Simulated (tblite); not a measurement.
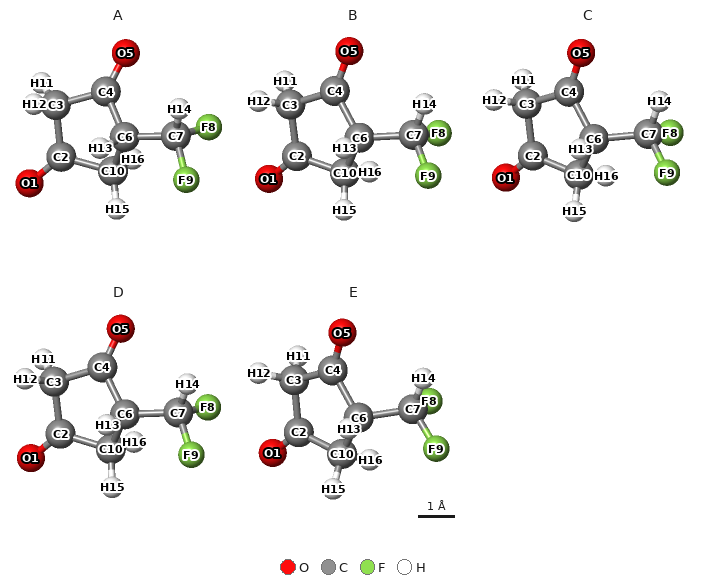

5 geometries from one relaxation of C₆H₆F₂O₂, in shuffled order. The picture is a ball-and-stick view, seen at a tilt.

Method: tblite, GFN2-xTB geometry optimisation, gas phase. 

Q: Put them in the order of the run, from the start to the converged end.

A: A, D, B, C, E. They are steps 0, 15, 22, 34, 76, at +61.8 kJ/mol, +15.9 kJ/mol, +5.89 kJ/mol, +1.68 kJ/mol relative to the last. The largest move after the best rigid fit is that of O5, 1.21 Å. By element the largest moves are O 1.21 Å, H 0.78 Å, F 0.65 Å, C 0.51 Å. Among the contacts that change: C6–C7 1.484 → 1.527 Å, C7–F9 1.396 → 1.354 Å, C4–C6 1.492 → 1.532 Å, O1–C2 1.230 → 1.197 Å. Among the angles between lasting bonds that change: H15–C10–H16 117.0° → 107.0°, H11–C3–H12 114.3° → 106.1°, C4–C6–C10 99.1° → 106.5°. Groups turn about C4–C6 by about 45°, C6–C10 by about 40°, C3–C4 by about 30°. The energy falls by 61.8 kJ/mol in 76 geometry steps.

The GFN2-xTB geometry optimisation behind this (16 atoms in its input) took 0.76 s of wall time on one thread of Arm Neoverse N1, with a peak memory of 0.18 GiB. The host was shared with other jobs, which can slow a run.
